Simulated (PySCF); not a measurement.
## Electronic structure of C₅H₁₁O₂PS (SMILES O=P1(CO)CCSCC1) in real space

Input file:

```
{"job": {"kind": "nmr", "xc": "PBE0", "basis": "pcSseg-1"}, "charge": 0, "multiplicity": 1}
O      1.586088    -0.046406    -0.998329
P      0.507715     0.008004     0.055871
C      1.232945    -0.633134     1.614924
O      2.077391    -1.678587     1.245796
C     -0.179567     1.671438     0.313147
C     -0.863857     2.141964    -0.969070
S     -2.342021     1.180264    -1.406898
C     -1.592330    -0.459774    -1.637630
C     -0.941972    -1.007237    -0.371770
H      1.761474     0.205531     2.115801
H      0.460677    -1.000374     2.310350
H      2.475678    -1.405461     0.399454
H     -0.885162     1.667814     1.160210
H      0.667446     2.333037     0.561250
H     -0.146749     2.118386    -1.805481
H     -1.218300     3.178304    -0.864576
H     -2.417992    -1.107287    -1.968851
H     -0.852882    -0.418060    -2.453690
H     -0.561665    -2.030310    -0.529462
H     -1.658470    -1.023543     0.465318
```

Launched as:

```sh
OMP_NUM_THREADS=1 python probes_run.py task.json out
```

Geometry: PBE0-D3(BJ)/def2-SVP.

Theory: PBE0/pcSseg-1, SCF density, gas phase, non-relativistic (PySCF).

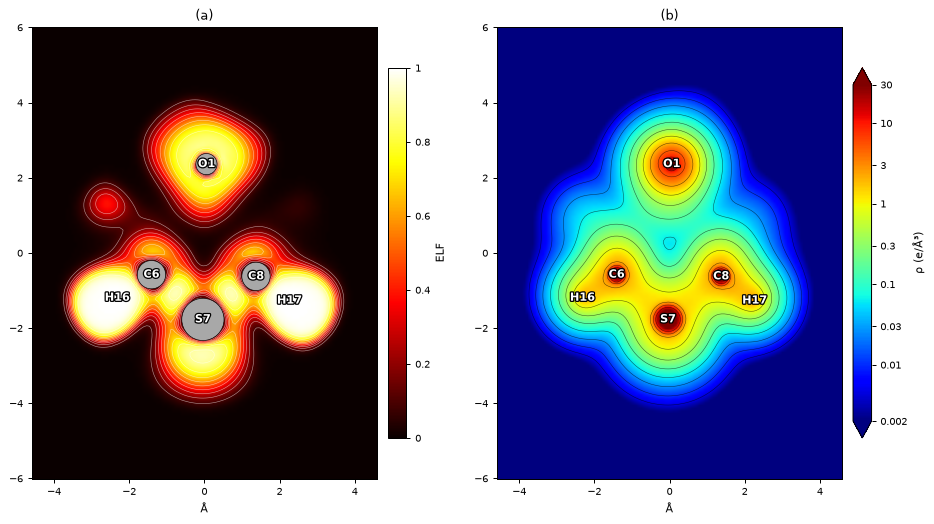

Figure 1. (a) electron localisation function; (b) electron density on the plane of atoms S7, C8 and H17. Grey discs cover the atomic cores in the ELF map.

Question: What do the fields say about this system?

Answer:
- The section cuts through O, C, S and H sites.
- C–S (1.82 Å): the density is about 1.2 e/Å³ at the midpoint; the ELF peaks at about 0.90 between the atoms: a shared electron pair.
- C–H (1.10 Å): ρ is about 2 e/Å³ halfway; the ELF climbs to about 1 towards the hydrogen, as it does in any bond to H; an ordinary covalent bond to hydrogen.
- The ELF also peaks beside S7 and O1, away from the bonds: lone-pair regions.

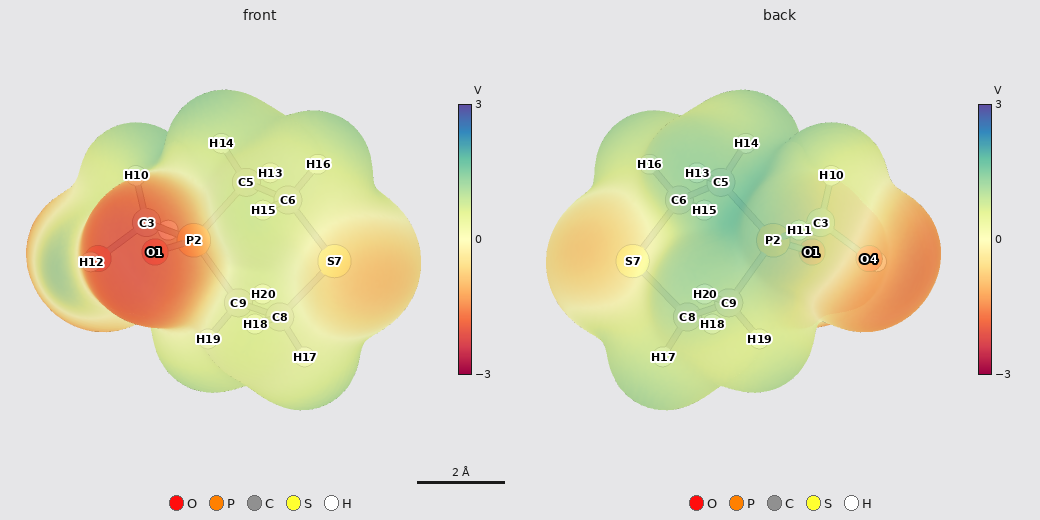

Figure 2. The electrostatic potential painted on the density surface at 0.002 e/bohr³, seen from the front and from behind; red is negative and blue positive.

Question: Where is the surface potential most negative and most positive?

Answer: The most negative region (about −2.0 V) lies over O1, the most positive (about +1.6 V) over P2, C3, C5 and H13. O1 is a likely acceptor of a hydrogen bond.

Question: What dipole moment does the calculation give?

Answer: Its dipole moment is 2.97 D.

The PBE0/pcSseg-1 NMR shielding run behind this (20 atoms in its input) needed 95 s (wall time) on one thread (processor not recorded).
